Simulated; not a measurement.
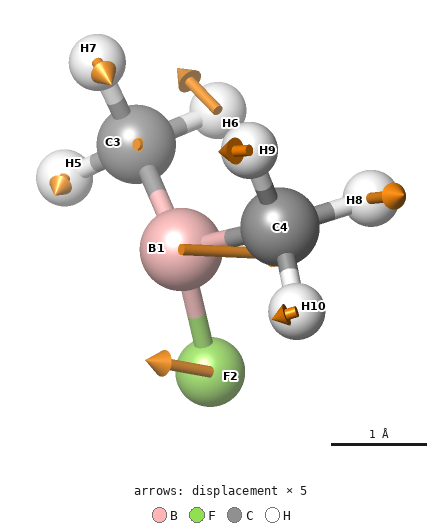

This is a relaxation of C₂H₆BF. The starting structure is drawn; orange arrows show the displacements, magnified 5 times. The two geometries are superimposed by the best rigid fit.

The picture is a ball-and-stick view, seen from a free direction.



All numbers below come from an electronic-structure code, RKS PBE0-D4/def2-TZVP. Set-up: force threshold 0.005 eV/Å; at most 200 steps.

Question: Which element moves most?

Answer: Boron: up to 0.29 Å, against 0.18 Å for fluorine.

Question: Describe the change and its energy.

Answer: Over 12 accepted moves (13 points after the start) the energy falls by 21.3 kcal/mol. The largest force component goes from 5 to 0.0025 eV/Å. The line search rejected the trial step at point 9 of the run, counted from 0. B1 moves most after the best rigid fit: 0.29 Å. By element the largest moves are B 0.29 Å, F 0.18 Å, H 0.16 Å, C 0.02 Å. Some distances before and after: B1–F2 1.516 → 1.338 Å. Among the angles between lasting bonds that change: F2–B1–C3 110.5° → 117.3°.

The PBE0-D4/def2-TZVP relaxation behind this (10 atoms in its input) took 9.6 s of wall time on one NVIDIA H100 GPU, with 4 threads of AMD EPYC 7R13. The host and GPU were shared with other jobs. The program was a development build.
